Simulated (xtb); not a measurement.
**CH3CuS: frequency calculation**

- system: CH3CuS, SMILES C[S][Cu]
- method: GFN2-xTB (xtb 6.7.1 later snapshot)

The geometry was optimised with GFN2-xTB.

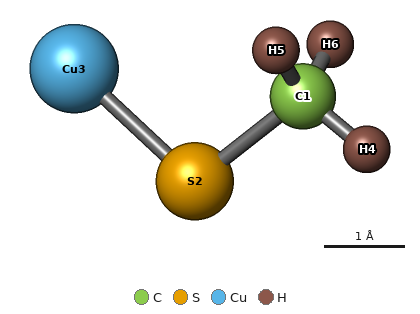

**Figure 1.** The input geometry (ball-and-stick view, seen at a tilt; atoms are numbered from 1 in the order of the input). Sticks mark near contacts.

**The input (geom.xyz)**
```
6

C     -0.372604     0.358184    -0.329534
S      0.118857    -1.363665     0.068352
Cu     1.733085    -1.099866     1.464373
H     -1.192425     0.288324    -1.038060
H      0.460894     0.886817    -0.781651
H     -0.705707     0.866206     0.570219
```

Machine: 1 thread of Arm Neoverse V1, 24 GiB of memory available, shared host.

Launched with:
```bash
xtb geom.xyz --ptb --raman --hess > geom.out
```

**Output**
```
* xtb version 6.7.1
   ID    Z sym.   atoms
    1    6 C      1
    2   16 S      2
    3   29 Cu     3
    4    1 H      4-6

           -------------------------------------------------
          |                Calculation Setup                |
           -------------------------------------------------

          program call               : xtb geom.xyz --ptb --raman --hess
          coordinate file            : geom.xyz
          omp threads                :                     1

           -------------------------------------------------
          |                 G F N 2 - x T B                 |
           -------------------------------------------------

      * Hamiltonian:
        H0-scaling (s, p, d)           1.850000    2.230000    2.230000
        zeta-weighting                 0.500000
      * Dispersion:
        s8                             2.700000
        a1                             0.520000
        a2                             5.000000
        s9                             5.000000
      * Repulsion:
        kExp                           1.500000    1.000000
        rExp                           1.000000
      * Coulomb:
        alpha                          2.000000
        third order                    shell-resolved
        anisotropic                    true
        a3                             3.000000
        a5                             4.000000
        cn-shift                       1.200000
        cn-exp                         4.000000
        max-rad                        5.000000

          ...................................................
          :                      SETUP                      :
          :.................................................:
          :  # basis functions                  27          :
          :  # atomic orbitals                  25          :
          :  # shells                           11          :
          :  # electrons                        24          :
          :  max. iterations                   250          :
          :  Hamiltonian                  GFN2-xTB          :
          :  restarted?                      false          :
          :  GBSA solvation                  false          :
          :  PC potential                    false          :
          :  electronic temp.          300.0000000     K    :
          :  accuracy                    1.0000000          :
          :  -> integral cutoff          0.2500000E+02      :
          :  -> integral neglect         0.1000000E-07      :
          :  -> SCF convergence          0.1000000E-05 Eh   :
          :  -> wf. convergence          0.1000000E-03 e    :
          :  Broyden damping             0.4000000          :
          :  net charge                          0          :
          :  unpaired electrons                  0          :
          ...................................................

 iter      E             dE          RMSdq      gap      omega  full diag
   1    -10.8088916 -0.108089E+02  0.603E+00    3.86       0.0  T
   2    -10.8363490 -0.274574E-01  0.362E+00    3.68       1.0  T
   3    -10.8380157 -0.166677E-02  0.139E+00    3.53       1.0  T
   4    -10.8388043 -0.788574E-03  0.665E-01    3.52       1.0  T
   5    -10.8388717 -0.673426E-04  0.159E-01    3.66       1.0  T
   6    -10.8388786 -0.695531E-05  0.844E-02    3.64       1.0  T
   7    -10.8388824 -0.376452E-05  0.403E-02    3.65       1.0  T
   8    -10.8388835 -0.110514E-05  0.133E-02    3.66       3.1  T
   9    -10.8388836 -0.162201E-06  0.513E-03    3.66       8.0  T
  10    -10.8388837 -0.136692E-07  0.168E-03    3.66      24.3  T
  11    -10.8388837 -0.526862E-09  0.785E-04    3.66      52.0  T
  12    -10.8388837 -0.783707E-09  0.209E-04    3.66     195.1  T

   *** convergence criteria satisfied after 12 iterations ***

         #    Occupation            Energy/Eh            Energy/eV
      -------------------------------------------------------------
         1        2.0000           -0.6725412             -18.3008
       ...           ...                  ...                  ...
         6        2.0000           -0.4010878             -10.9142
         7        2.0000           -0.4008944             -10.9089
         8        2.0000           -0.3982506             -10.8370
         9        2.0000           -0.3979804             -10.8296
        10        2.0000           -0.3948812             -10.7453
        11        2.0000           -0.3729739             -10.1491
        12        2.0000           -0.3296707              -8.9708 (HOMO)
        13                         -0.1952413              -5.3128 (LUMO)
        14                         -0.1581927              -4.3046
        15                         -0.0843395              -2.2950
        16                         -0.0732510              -1.9933
        17                          0.0265068               0.7213
       ...                                ...                  ...
        25                          0.5000892              13.6081
      -------------------------------------------------------------
                  HL-Gap            0.1344295 Eh            3.6580 eV
             Fermi-level           -0.2624560 Eh           -7.1418 eV

 SCC (total)                   0 d,  0 h,  0 min,  0.003 sec
 SCC setup                      ...        0 min,  0.000 sec (  1.738%)
 Dispersion                     ...        0 min,  0.000 sec (  0.682%)
 classical contributions        ...        0 min,  0.000 sec (  0.173%)
 integral evaluation            ...        0 min,  0.000 sec ( 14.219%)
 iterations                     ...        0 min,  0.002 sec ( 60.435%)
 molecular gradient             ...        0 min,  0.001 sec ( 20.992%)
 printout                       ...        0 min,  0.000 sec (  1.371%)

         :::::::::::::::::::::::::::::::::::::::::::::::::::::
         ::                     SUMMARY                     ::
         :::::::::::::::::::::::::::::::::::::::::::::::::::::
         :: total energy             -10.775584961479 Eh    ::
         :: gradient norm              0.000014162815 Eh/a0 ::
         :: HOMO-LUMO gap              3.658011696798 eV    ::
         ::.................................................::
         :: SCC energy               -10.838883503268 Eh    ::
         :: -> isotropic ES            0.018238048727 Eh    ::
         :: -> anisotropic ES          0.003319787379 Eh    ::
         :: -> anisotropic XC          0.002490254529 Eh    ::
         :: -> dispersion             -0.003045791732 Eh    ::
         :: repulsion energy           0.063298541788 Eh    ::
         :: add. restraining           0.000000000000 Eh    ::
         :: total charge               0.000000000000 e     ::
         :::::::::::::::::::::::::::::::::::::::::::::::::::::

           -------------------------------------------------
          |                Numerical Hessian                |
           -------------------------------------------------
step length          :   0.00500
SCC accuracy         :   0.30000
Hessian scale factor :   1.00000
frozen atoms in %    :   0.00000    0
RMS gradient         :   0.00001
estimated CPU  time      0.00 min
Hessian matrix computed using GFN2-xTB.

           -------------------------------------------------
          |                      P T B                      |
           -------------------------------------------------

                              @@@ @

Calculating vibrational intensities using PTB ...
estimated CPU  time      0.01 min
... done.

writing file <hessian>, containing the non-mass-weighted Hessian matrix in atomic units (Eₕ/Bohr²).

 projected vibrational frequencies (cm⁻¹)
eigval :       -0.00    -0.00     0.00     0.00     0.00     0.00
eigval :      148.37   154.52   304.85   716.94   931.95   962.85
eigval :     1315.27  1458.98  1465.84  3021.90  3023.33  3041.35
           -------------------------------------------------
          |                Property Printout                |
           -------------------------------------------------

    * Orbital Energies and Occupations

         #    Occupation            Energy/Eh            Energy/eV
      -------------------------------------------------------------
         1        2.0000           -0.6725418             -18.3008
         2        2.0000           -0.5808292             -15.8052
         3        2.0000           -0.4810611             -13.0903
         4        2.0000           -0.4804147             -13.0727
         5        2.0000           -0.4446444             -12.0994
         6        2.0000           -0.4010873             -10.9141
         7        2.0000           -0.4008938             -10.9089
         8        2.0000           -0.3982504             -10.8369
         9        2.0000           -0.3979802             -10.8296
        10        2.0000           -0.3948809             -10.7453
        11        2.0000           -0.3729742             -10.1491
        12        2.0000           -0.3296713              -8.9708 (HOMO)
        13                         -0.1952412              -5.3128 (LUMO)
        14                         -0.1581930              -4.3046
        15                         -0.0843395              -2.2950
        16                         -0.0732508              -1.9933
        17                          0.0265066               0.7213
        18                          0.0369268               1.0048
        19                          0.0465577               1.2669
        20                          0.0554181               1.5080
        21                          0.1549364               4.2160
        22                          0.2417713               6.5789
        23                          0.2461837               6.6990
       ...                                ...                  ...
        25                          0.5000891              13.6081
      -------------------------------------------------------------
                  HL-Gap            0.1344301 Eh            3.6580 eV
             Fermi-level           -0.2624563 Eh           -7.1418 eV

     #   Z          covCN         q      C6AA      α(0)
     1   6          3.743    -0.034    21.256     6.577
     2  16          1.839    -0.469   162.042    21.425
     3  29          0.871     0.383   144.750    27.499
Molecule has the following symmetry elements: (sigma)
It seems to be the Cs point group
     4   1          0.925     0.056     2.242     2.341
     5   1          0.925     0.032     2.563     2.504
     6   1          0.925     0.032     2.563     2.504

 Mol. C6AA /au·bohr⁶  :       1135.795279
 Mol. C8AA /au·bohr⁸  :      55945.773022
 Mol. α(0) /au        :         62.849996

Wiberg/Mayer (AO) data.
largest (>0.10) Wiberg bond orders for each atom

 ---------------------------------------------------------------------------
     #   Z sym  total        # sym  WBO       # sym  WBO       # sym  WBO
 ---------------------------------------------------------------------------
     1   6      3.985 --     2      1.006     5      0.988     6      0.988
                             4      0.986
     2  16      1.922 --     1      1.006     3      0.889
     3  29      0.909 --     2      0.889
     4   1      0.997 --     1      0.986
     5   1      0.999 --     1      0.988
     6   1      0.999 --     1      0.988
 ---------------------------------------------------------------------------

Topologies differ in total number of bonds
Writing topology from bond orders to xtbtopo.mol

molecular dipole:
                 x           y           z       tot (Debye)
 q only:        1.033       0.524       0.898
   full:        1.663       0.912       1.448       6.064
molecular quadrupole (traceless):
                xx          xy          yy          xz          yz          zz
 q only:        3.462      -3.622      -5.122       5.415      -3.177       1.660
  q+dip:        6.628      -5.351     -10.242       9.147      -4.741       3.614
   full:        6.315      -5.672      -9.453       9.665      -4.993       3.138

           -------------------------------------------------
          |               Frequency Printout                |
           -------------------------------------------------
 projected vibrational frequencies (cm⁻¹)
eigval :       -0.00    -0.00     0.00     0.00     0.00     0.00
eigval :      148.37   154.52   304.85   716.94   931.95   962.85
eigval :     1315.27  1458.98  1465.84  3021.90  3023.33  3041.35
 reduced masses (amu)
    1:     36.02    2:     10.24    3:     40.47    4:      5.59    5:     13.27    6:      3.37
    7:      1.06    8:      4.33    9:     21.03   10:      7.05   11:      1.16   12:      1.19
   13:      1.14   14:      1.07   15:      1.07   16:      1.04   17:      1.10   18:      1.08
 IR intensities (km·mol⁻¹)
    1:      0.72    2:      7.09    3:      2.19    4:      3.88    5:      2.94    6:      0.96
    7:      1.03    8:      3.64    9:     18.59   10:     11.36   11:      1.99   12:     14.34
   13:     42.87   14:      4.43   15:      9.83   16:     21.40   17:      5.06   18:     10.66
 Raman intensities (Ä⁴*amu⁻¹)
    1:      0.13    2:      1.36    3:      0.86    4:      0.75    5:      0.88    6:      1.99
    7:      0.06    8:      4.26    9:      5.90   10:     12.93   11:      0.61   12:      2.10
   13:      2.35   14:      4.99   15:      4.98   16:     87.89   17:     32.48   18:    105.07
 output can be read by thermo (or use thermo option).
 writing <g98.out> molden fake output.
 recommended (thermochemical) frequency scaling factor: 1.0
           -------------------------------------------------
          |             Thermodynamic Functions             |
           -------------------------------------------------

cs  symmetry found (for desy threshold:  0.10E+00) used in thermo

          ...................................................
          :                      SETUP                      :
          :.................................................:
          :  # frequencies                          12      :
          :  # imaginary freq.                       0      :
          :  linear?                             false      :
          :  only rotor calc.                    false      :
          :  symmetry                               cs      :
          :  rotational number                       1      :
          :  scaling factor                  1.0000000      :
          :  rotor cutoff                   50.0000000 cm⁻¹ :
          :  imag. cutoff                  -20.0000000 cm⁻¹ :
          :.................................................:

    mode    ω/cm⁻¹     T·S(HO)/kcal·mol⁻¹    T·S(FR)/kcal·mol⁻¹   T·S(vib)
   ------------------------------------------------------------------------
       1    148.37    -0.80293 ( 98.73%)    -0.73407 (  1.27%)    -0.80206
       2    154.52    -0.77992 ( 98.92%)    -0.72205 (  1.08%)    -0.77929
   ------------------------------------------------------------------------

   temp. (K)  partition function   enthalpy   heat capacity  entropy
                                   cal/mol     cal/K/mol   cal/K/mol   J/K/mol
 298.15  VIB   5.11                 1201.180      7.431      7.266
         ROT  0.735E+05              888.727      2.981     25.247
         INT  0.376E+06             2089.908     10.412     32.513
         TR   0.356E+26             1481.212      4.968     40.020
         TOT                        3571.1200    15.3803    72.5322   303.4747

       T/K    H(0)-H(T)+PV         H(T)/Eh          T*S/Eh         G(T)/Eh
   ------------------------------------------------------------------------
    298.15    0.569094E-02    0.433858E-01    0.344624E-01    0.892344E-02
   ------------------------------------------------------------------------

         :::::::::::::::::::::::::::::::::::::::::::::::::::::
         ::                  THERMODYNAMIC                  ::
         :::::::::::::::::::::::::::::::::::::::::::::::::::::
         :: total free energy         -10.766661525359 Eh   ::
         ::.................................................::
         :: total energy              -10.775584961495 Eh   ::
         :: zero point energy           0.037694874985 Eh   ::
         :: G(RRHO) w/o ZPVE           -0.028771438850 Eh   ::
         :: G(RRHO) contrib.            0.008923436136 Eh   ::
         :::::::::::::::::::::::::::::::::::::::::::::::::::::

           -------------------------------------------------
          | TOTAL ENERGY              -10.775584961495 Eh   |
          | TOTAL ENTHALPY            -10.732199144546 Eh   |
          | TOTAL FREE ENERGY         -10.766661525359 Eh   |
          | GRADIENT NORM               0.000013978621 Eh/α |
          | HOMO-LUMO GAP               3.658028709238 eV   |
           -------------------------------------------------

------------------------------------------------------------------------
------------------------------------------------------------------------
 total:
 *  cpu-time:     0 d,  0 h,  0 min,  0.628 sec
 * ratio c/w:     1.000 speedup
 SCF:
 *  cpu-time:     0 d,  0 h,  0 min,  0.003 sec
 * ratio c/w:     0.999 speedup
 analytical hessian:
 *  cpu-time:     0 d,  0 h,  0 min,  0.617 sec
 * ratio c/w:     1.000 speedup
```

**File vibspectrum**
```
$vibrational spectrum
#  mode     symmetry     wave number   IR intensity   Raman activity   Raman scatt. cross-section   selection rules
#                           (cm⁻¹)      (km*mol⁻¹)      (Å⁴*amu⁻¹)             (Å²*sr⁻¹)              IR     RAMAN
     1                      -0.00         0.00000         0.00000             0.00000E+00              -       -
     2                      -0.00         0.00000         0.00000             0.00000E+00              -       -
     3                       0.00         0.00000         0.00000             0.00000E+00              -       -
     4                       0.00         0.00000         0.00000             0.00000E+00              -       -
     5                       0.00         0.00000         0.00000             0.00000E+00              -       -
     6                       0.00         0.00000         0.00000             0.00000E+00              -       -
     7        a            148.37         1.03096         0.06452             0.68715E-15             YES     YES
     8        a            154.52         3.64240         4.25522             0.42275E-13             YES     YES
     9        a            304.85        18.59322         5.89926             0.19643E-13             YES     YES
    10        a            716.94        11.35876        12.93333             0.13349E-13             YES     YES
    11        a            931.95         1.98520         0.60563             0.44973E-15             YES     YES
    12        a            962.85        14.33830         2.09574             0.14940E-14             YES     YES
    13        a           1315.27        42.87099         2.35118             0.11271E-14             YES     YES
    14        a           1458.98         4.42635         4.99042             0.20871E-14             YES     YES
    15        a           1465.84         9.83140         4.97894             0.20693E-14             YES     YES
    16        a           3021.90        21.40379        87.88767             0.12323E-13             YES     YES
    17        a           3023.33         5.06354        32.47939             0.45503E-14             YES     YES
    18        a           3041.35        10.66218       105.06581             0.14568E-13             YES     YES
$end
```

**Standard error**
```
normal termination of xtb
```

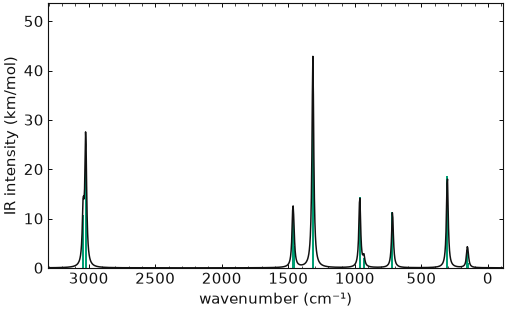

**Figure 2.** Harmonic infrared spectrum, unscaled: sticks (degenerate modes added up, dark ones marked on the axis) with a Lorentzian envelope of 16 cm⁻¹ full width, scaled to the tallest stick. 12 modes from 148 to 3041 cm⁻¹, none imaginary. The strongest line is at 1315 cm⁻¹ (43 km/mol). All modes, in cm⁻¹ (km/mol): 148 (1.0), 155 (3.6), 305 (18.6), 717 (11.4), 932 (2.0), 963 (14.3), 1315 (43), 1459 (4.4), 1466 (9.8), 3022 (21), 3023 (5.1), 3041 (10.7).

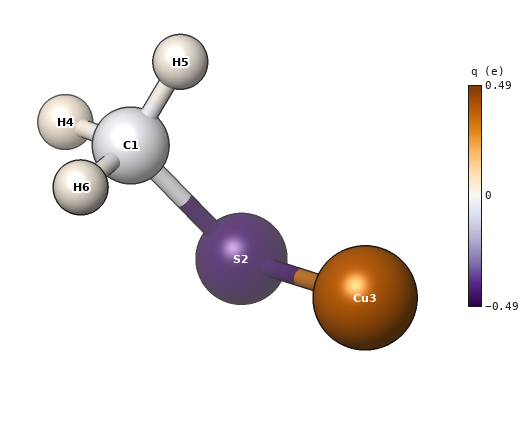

**Figure 3.** Mulliken charges, as the colour of each atom (ball-and-stick view, seen at an oblique angle; atoms are numbered from 1 in the order of the input). By element: C −0.03, S −0.47, Cu +0.38 and H +0.03 to +0.06 e.

**Summary**

```tsv
quantity	value
outcome	converged
electrons treated	24
total energy	−10.775585 hartree
dispersion energy	−0.003046 hartree
basis functions	27
HOMO	−8.97 eV
LUMO	−5.31 eV
zero-point energy	0.037695 hartree
dipole moment	6.06 D
wavenumbers, lowest and highest	148 and 3041 cm⁻¹
wall time	0.64 s
peak memory	0.076 GiB
```
